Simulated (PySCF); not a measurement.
# C₃H₇FO₃Si₂: what the fields show

Input file:

```
{"job": {"kind": "nmr", "xc": "PBE0", "basis": "pcSseg-1"}, "charge": 0, "multiplicity": 1}
O      2.136805     0.287388     0.396167
C      1.409756     0.927290    -0.347356
O      1.891385     1.967878    -1.047234
C     -0.008705     0.669387    -0.539636
Si    -0.899070     0.301642     1.158629
O      0.210725     0.092335     2.310234
C     -1.528229    -1.344304     0.394786
Si    -0.415683    -1.112450    -1.133212
F     -1.251962    -1.032835    -2.517665
H      2.836435     2.084849    -0.863596
H     -0.440471     1.448535    -1.162494
H     -1.826985     1.323270     1.612887
H      1.122406    -0.014948     2.003247
H     -2.586449    -1.349634     0.148605
H     -1.342780    -2.230685     0.993870
H      0.685225    -2.008774    -1.418643
```

Launched as:

```sh
OMP_NUM_THREADS=1 python probes_run.py task.json out
```

Geometry: GFN2-xTB.

Method: PySCF 2.14.0, PBE0/pcSseg-1, SCF density, gas phase, non-relativistic.

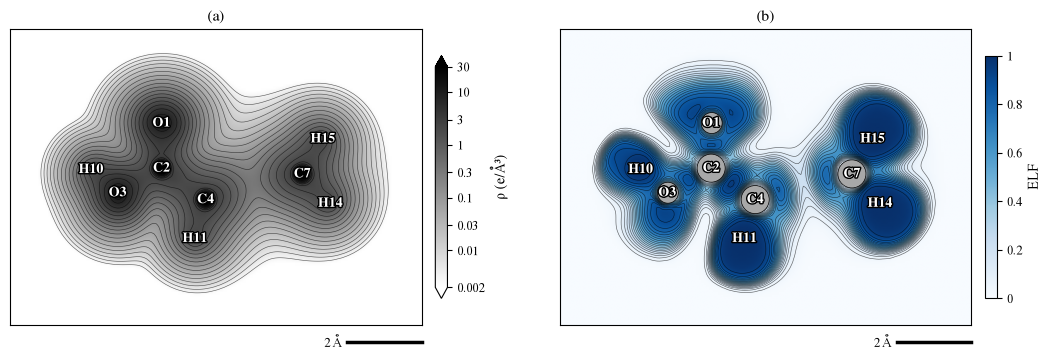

Figure 1. (a) total electron density; (b) electron localisation function on the plane of atoms H14, C7 and H15. Grey discs cover the atomic cores in the ELF map.

Question: Interpret the plot.

Answer: The section cuts through O, C and H sites. C–O (1.22 Å): ρ is about 3.2 e/Å³ halfway; the ELF peaks at about 0.85 between the atoms: a multiple bond. C–C (1.45 Å): ρ is about 1.9 e/Å³ halfway; the ELF peaks at about 0.95 between the atoms (a covalent bond). O–H (0.97 Å): ρ at the midpoint is about 3.7 e/Å³; the ELF climbs to about 1 towards the hydrogen, as it does in any bond to H (an ordinary covalent bond to hydrogen). C–O (1.34 Å): ρ is about 2.4 e/Å³ halfway; the ELF peaks at about 0.90 between the atoms; a polar covalent bond. The ELF also peaks beside O3 and O1, away from the bonds: lone-pair regions.

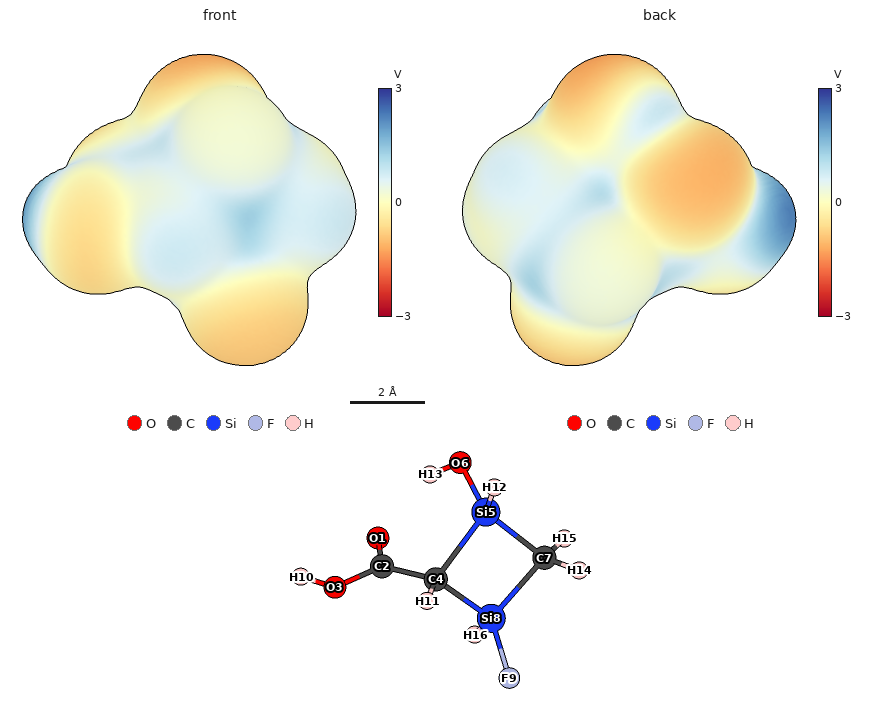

Figure 2. The electrostatic potential painted on the density surface at 0.001 e/bohr³, seen from the front and from behind; red is negative and blue positive. The bare structure is drawn below in the same view.

Question: Where is the surface potential most negative and most positive?

Answer: The most negative region (about −1.3 V) lies over O6, the most positive (about +2.2 V) over H10. O6 is a likely acceptor of a hydrogen bond.

Question: How polar is the molecule by this calculation?

Answer: Its dipole moment is 0.62 D.

Time and hardware: the PBE0/pcSseg-1 NMR shielding run behind this (16 atoms in its input) took 51 s of wall time on one thread of Arm Neoverse V1, with a peak memory of 0.92 GiB. The host was shared with other jobs.
